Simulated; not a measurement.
# KAl: one candidate of a structure search, part 3 of 3

Aim: relax a trial structure of KAl and see where it ends.

DFT PBE, scalar-relativistic, plane waves, PAW.

### Step 4. Relaxation repeated from the relaxed cell

The input, input.yaml:

```yaml
crystal:
  lattice:
    - [1.7328493891, 1.0004610631, 6.0374771445]
    - [-1.7328493891, 1.0004610631, 6.0374771445]
    - [0.0, -2.0009221208, 6.0374771454]
  atoms:
    - { symbol: K, position: [0.0, 0.0, 0.0] }
    - { symbol: Al, position: [0.5, 0.5, 0.5] }
basis:
  ecutwfc: 420
kpoints:
  mp_grid: { grid: [18, 18, 18] }
hamiltonian:
  xc: pbe
scf:
  occupations: { method: gaussian, width: 0.1 }
output:
  forces: true
  stress: true
  eigenvalues: true
  write_density: true
  write_potential: true
  elf: true
  volumetric_format: npy
relax:
  adjacent_minimum: "off"
  f_tol: 0.01
  max_steps: 80
  cell: { stress_tol: 0.05 }
```

On the command line:

```
$ dft run input.yaml --threads 1 --pin off --max-ram 2560MiB --backend cpu --events-out ev --progress --plain --runs-dir out
```

What it wrote:

```text
Warning: RAYON_NUM_THREADS=1 ignored (pool sized by the plan → 1); use --threads N
basis.fft_grid_basis auto: the FFT boxes are laid along the combinations [[1, -1, 0], [0, 1, 0], [0, -1, 1]] of the cell's own vectors, 3.466, 6.360 and 3.466 Å long. The dense box has 24×45×24 points. Along the cell's own vectors, as sized, it would have 45×45×45, 3.52 times as many. Of the 12 symmetry operations that the crystal satisfies within crystal.symmetry.tolerance (time reversal apart; of a slab, those that keep its plane) the dense box along the cell's own vectors carries 12, and the one as laid loses 8 of those. basis.fft_grid_basis: typed keeps the cell's own vectors: state it where this run's energies or levels are differenced outside the engine with another run's, or held beside a run that keeps those vectors. Those combinations have planes normal to reciprocal vector 3, as the cell's own vectors have. Each planar average written beside output.write_density, output.write_potential has a row for each plane of the box: 24. The volumetric files lie along those combinations, not along the cell's own vectors: a cube or XSF file states them, and fields.json those of NumPy files.
Engine: dft, x86_64-unknown-linux-gnu
Pseudopotentials: kind: paw
Pseudopotential: K, paw, valence charge 9, recommended cutoff 420 eV (normal), K.paw
Pseudopotential: Al, paw, valence charge 3, recommended cutoff 420 eV (normal), Al.paw
Functional definition: PBE
  parameter kappa = 0.804
  parameter beta = 0.06672455060314922
  exchange = pbe_x(kappa = kappa, mu = beta*pi^2/3)
  correlation = pbe_c(beta = beta)
Crystal: 2 atoms, lattice volume = 62.801 Å³
Basis set: ecut = 420 eV, 1239 PW (Γ), FFT grids on a1−a2, a2, −a2+a3, exchange–correlation on 48×90×48 points (8 copies of the dense FFT grid, shifted against one another)
Bands: 10, of which v1, the nominal top of the filled ones, is band 6 counted from 1 (5 counted from 0)
Symmetry: 12 space group operations
Space group: R-3m (ITA 166), of the structure as read, at distance tolerance 4.0e-5 Å
k-points: 580 of 5832
Non-local potential: K, projectors of the file, l = 0: 3, l = 1: 2, l = 2: 2
Non-local potential: Al, projectors of the file, l = 0: 2, l = 1: 2, l = 2: 1
PAW form: soft (Blöchl's): semilocal exchange-correlation on the pseudo side does not see the compensation charge
PAW one-centre angular grid: K, 110 points (default); XC on 64 Gauss nodes
PAW one-centre angular grid: Al, 110 points (default); XC on 64 Gauss nodes
Initial density: superposition of atomic densities (neutral atoms: chi_scale 0, normalization atom), corrected by the library's trained network
Initial wavefunctions: pseudopotential atomic-orbital guess
Functional: x = pbe(κ = 0.804, μ = 0.2195149727645171), c = pbe(β = 0.06672455060314922)
SCF iter   1: F=—  HF=-2074.194688 eV  |F-HF|=—  |Δ(HF+E_count)|=         —  Δρ=1.90e-3  dr2=8.85e-3  ethr=1.77e-3  ⟨swp⟩=6.0  Hψ=41862  notcnv=0
preconditioner: auto → none  [metal: Δε(μ)=0.007 eV  Ē_g=5.388 eV  σ=0.100 eV  W_gap=0.04  n_scr=2 (ndim 8)  ℏωp=9.4 eV  f_vac=0.000  D(μ)=1.34/eV (n_scr^D=2)  sad-step TF]
SCF iter   2: F=—  HF=-2074.193421 eV  |F-HF|=—  |Δ(HF+E_count)|=   1.27e-3  Δρ=1.04e-3  dr2=3.06e-3  ethr=7.37e-5  ⟨swp⟩=1.0  Hψ=10440  notcnv=0
SCF iter   3: F=—  HF=-2074.192816 eV  |F-HF|=—  |Δ(HF+E_count)|=   6.05e-4  Δρ=1.04e-4  dr2=5.35e-6  ethr=2.55e-5  ⟨swp⟩=2.0  Hψ=6630  notcnv=0
SCF iter   4: F=—  HF=-2074.192835 eV  |F-HF|=—  |Δ(HF+E_count)|=   1.86e-5  Δρ=2.54e-5  dr2=5.47e-7  ethr=4.46e-8  ⟨swp⟩=2.0  Hψ=8791  notcnv=0
iter 5 did not close the SCF: its close was put off for the readings that it lacked (scf_convergence_deferred on its scf_iter line)
SCF iter   5: F=-2074.192835 eV  HF=-2074.192835 eV  |F-HF|=1.83e-8  |Δ(HF+E_count)|=   1.58e-7  Δρ=9.63e-6  dr2=4.30e-8  ethr=4.56e-9  ⟨swp⟩=2.1  Hψ=9294  notcnv=0
SCF iter   6: F=-2074.192835 eV  HF=-2074.192835 eV  |F-HF|=3.10e-10  |Δ(HF+E_count)|=   6.51e-9  Δρ=1.12e-6  dr2=9.86e-10  ethr=3.59e-10  ⟨swp⟩=5.6  Hψ=32320  notcnv=0
SCF 1 converged in 6 iterations: F = -2074.192835 eV  dr2 = 9.86e-10
relax step   1: F+E_penalty+E_count = -2074.19283504 eV  Δ(F+E_penalty+E_count) = +0.000e0 eV  max|allowed force component| = 3.681e-30 eV/Å  Δτ_max = 0.0000 Å  P = -0.014 GPa  Ω = 62.801 Å³  (6 SCF iters, dr2 threshold 1.00e-7 eV, accepted)
Initial density: handed on by an earlier stage of this run
Initial wavefunctions: pseudopotential atomic-orbital guess (no wavefunctions were taken with the density)
iter 1 solved again at ethr=6.30e-7 eV; its pass at ethr=3.10e-3 eV (dr2=7.56e-5 eV) is discarded
SCF iter   1: F=—  HF=-2074.192823 eV  |F-HF|=—  |Δ(HF+E_count)|=         —  Δρ=1.61e-6  dr2=1.03e-9  ethr=6.30e-7  ⟨swp⟩=2.6  Hψ=56897  notcnv=0
eigensolver tolerance schedule: the retry pair's looser diagonalisation over-reported the residual by 73548.48 of it (diagonalisation noise at an unbounded share of the residual, at the tolerance the schedule requests for it); recorded, not acted on — ethr = c·dr2/N_el stays at c = 1.0e-1
preconditioner: auto → none  [metal: Δε(μ)=0.002 eV  Ē_g=5.345 eV  σ=0.100 eV  W_gap=0.01  n_scr=2 (ndim 8)  ℏωp=9.4 eV  f_vac=0.000  D(μ)=1.30/eV (n_scr^D=2)]
SCF iter   2: F=—  HF=-2074.192835 eV  |F-HF|=—  |Δ(HF+E_count)|=   1.24e-5  Δρ=1.01e-6  dr2=7.60e-10  ethr=8.56e-12  ⟨swp⟩=3.1  Hψ=12210  notcnv=0
SCF iter   3: F=—  HF=-2074.192835 eV  |F-HF|=—  |Δ(HF+E_count)|=  3.68e-11  Δρ=5.49e-7  dr2=1.65e-10  ethr=6.33e-12  ⟨swp⟩=1.5  Hψ=6223  notcnv=0
SCF iter   4: F=—  HF=-2074.192835 eV  |F-HF|=—  |Δ(HF+E_count)|=  6.91e-11  Δρ=1.90e-7  dr2=9.42e-11  ethr=1.38e-12  ⟨swp⟩=3.0  Hψ=9398  notcnv=0
SCF iter   5: F=-2074.192835 eV  HF=-2074.192835 eV  |F-HF|=1.36e-12  |Δ(HF+E_count)|=  1.64e-11  Δρ=3.07e-8  dr2=4.52e-13  ethr=1.00e-12  ⟨swp⟩=4.0  Hψ=23641  notcnv=0
SCF 2 converged in 5 iterations: F = -2074.192835 eV  dr2 = 4.52e-13
relax step   2: F+E_penalty+E_count = -2074.19283504 eV  Δ(F+E_penalty+E_count) = -2.078e-10 eV  max|allowed force component| = 3.648e-30 eV/Å  Δτ_max = 0.0000 Å  P = -0.014 GPa  Ω = 62.801 Å³  stress off target by 1.59e-2 GPa  SCF on the basis re-selected at this cell (its energy is not comparable with the rows above)  (5 SCF iters)
basis re-selected at this cell: Δ(F+E_penalty+E_count) = -2.078e-10 eV, ΔP = +0.000 GPa vs the last step (what re-selecting the basis moved, of the pressure what is left beyond the Pulay correction that the steps carried, after the strain that the cell walked since its last selection, with what the two solves' SCF thresholds leave and, on support functions, any second-order correction that the steps lacked; it is no measure of the basis error at this ecutwfc). This SCF's stress stands 1.59e-2 GPa from its target on what of the cell is left free (relax.cell.stress_tol is 5.00e-2 GPa) and its largest allowed force component is 3.65e-30 eV/Å (relax.f_tol is 1.00e-2 eV/Å): within both
SCF converged after 5 iterations
Free energy (F): -2074.192835 eV
Harris-Foulkes:  -2074.192835 eV  (|F-HF|=1.36e-12)
Internal energy: -2074.186346 eV  (E = F + TS)
E sigma→0 (E₀):  -2074.189591 eV
Entropy (-TS):   -0.006489 eV (-3.244 meV/atom)
Fermi energy:    4.740835 eV
--- Per-component energies (eV) ---
  E_band       = -109.347391
  E_kinetic    = 272.566195
  E_local      = -689.254224  (includes V_loc(G=0)·N_el)
  E_nonlocal   = 23.989960
  E_hartree    = 253.152477
  E_xc         = -172.315598
  E_vxc        = -190.425700  (∫ρ·V_xc dr)
  E_paw        = -1249.033890  (= ΣΔE_a)
  E_vpaw       = -32.528582  (= ΣTr[D̂ρ^β])
  E_aug_tail   = -0.000005  (compensation charges beyond the density's cutoff)
  E_ewald      = -513.291261
  E_smearing   = -0.006489  (= −TS)
  E_closure    = -0.000000  (closes the sum)
  Σ components = -2074.192835   (vs F -2074.192835, Δ=0.00e0)
--- Forces (eV/Å), atoms counted from 1 ---
  atom   1  K     -0.00000000    -0.00000000    -0.00000000
  atom   2  Al     0.00000000    -0.00000000     0.00000000
  max |Σ_I F_I| component: 1.97e-31 eV/Å
--- Stress (GPa, compression-positive) ---
       -0.015895      -0.000000      -0.000000
       -0.000000      -0.015895       0.000000
       -0.000000       0.000000      -0.010635
  P = ⅓ Tr σ = -0.0141 GPa (-0.141 kbar)
--- Band table (eV; the first three rows and the last of 580) ---
  k-point 0: bands = ["-27.1624", "-10.5598", "-10.3359", "-10.3359", "-1.7792", "3.7278", "4.6589", "10.0224", "10.0224", "10.5194"]
  k-point 1: bands = ["-27.1590", "-10.5550", "-10.3623", "-10.3414", "-1.7264", "3.7412", "4.7526", "9.8778", "10.0866", "10.5458"]
  k-point 2: bands = ["-27.1491", "-10.5413", "-10.4373", "-10.3570", "-1.5689", "3.7906", "5.0173", "9.4669", "10.2637", "10.2758"]
  k-point 579: bands = ["-27.1624", "-10.5718", "-10.3360", "-10.3360", "-1.4466", "2.0568", "6.8674", "9.6216", "9.9078", "9.9078"]
--- Relaxed structure (1 steps of the walk, 1 accepted, 1 SCFs on fresh bases) ---
  F+E_penalty+E_count = -2074.19283504 eV   max|allowed force component| = 3.648e-30 eV/Å   (the final SCF, on the basis selected at the relaxed cell)
  cell:  # Å, volume = 62.8012 Å³
    - [1.7328493891329408, 1.000461063086185, 6.037477144500863]
    - [-1.7328493891329408, 1.000461063086185, 6.037477144500863]
    - [0.0, -2.00092212075676, 6.037477145398275]
  atoms:
    - { symbol: K, position: [0.0, 0.0, 0.0] }
    - { symbol: Al, position: [0.5, 0.5, 0.5] }
```

Wall time 1.7 min (1 thread of Intel Xeon at 2.50GHz (Skylake/Cascade Lake), shared host); peak memory 0.68 GiB.

Relaxation path:

| step | energy from step 1 (eV/cell) | largest force component (eV/Å) | pressure (GPa) | volume (Å³) |
| --- | --- | --- | --- | --- |
| 1 | 0.0000 | 0.0000 | -0.01 | 62.80 |
| 2 | 0.0000 | 0.0000 | -0.01 | 62.80 |

Step 1 is the start. Step 2 repeats the geometry before it on a plane-wave basis chosen anew for that cell, so its energy need not be comparable with the rows above.

Lengths and angles in the start's conventional setting:

|  | before | after | change |
| --- | --- | --- | --- |
| a (Å) | 3.466 | 3.466 | 0.0 % |
| b (Å) | 3.466 | 3.466 | 0.0 % |
| c (Å) | 18.112 | 18.112 | 0.0 % |
| volume (Å³/atom) | 31.40 | 31.40 | 0.0 % |
| shortest distance (Å) | 3.466 | 3.466 | 0.0 % |
| space group (0.01 Å) | R-3m | R-3m | same |

The run keeps the 12 symmetry operations of the start, so it could not have lowered the symmetry.

The maps below are laid out on this run's own conventional cell (a, b, c = 3.466, 3.466, 18.112 Å).

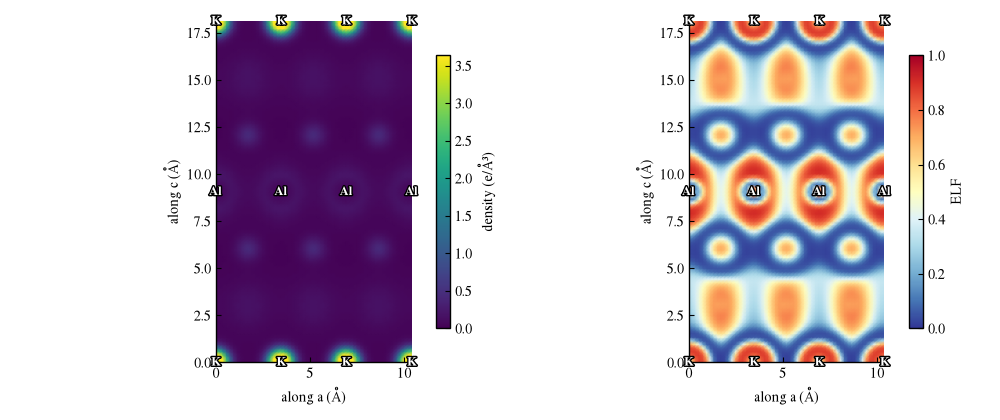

Density (left) and ELF (right) in a lattice plane of the grid's cell (edges 3.47 and 18.11 Å, at 0.000 of the third edge), which holds K and Al. Only atoms in the plane are labelled; the density scale stops at 3.64 e/Å³. Both are smooth fields of the valence electrons: close to the nuclei they are not physical.

Maxima of ELF outside the ion cores: 0.91 beside Al, off the lines to its neighbours, 1.2 Å from Al.

### Step 5. Summary of results

The summary covers parts 1 to 3. Changes of volume or cell count from the first structure of part 1.

```
                              quantity                                                                        value
symmetry at the end (tolerance 0.05 Å)                                                   space group R-3m (No. 166)
                     conventional cell  a = 3.466 Å, b = 3.466 Å, c = 18.112 Å, α = 90.00°, β = 90.00°, γ = 120.00°
                                volume                                                                31.40 Å³/atom
              energy over the elements                                                                +0.55 eV/atom
                       gap on the mesh                                                                 none (metal)
```

In words: The space group R-3m (No. 166) is kept, and the volume per atom shrinks by 26.1 % from the first guess. With a positive formation energy it can't be a ground state. No finished test with a distortion of lower symmetry is shown, so the end may be a saddle point.
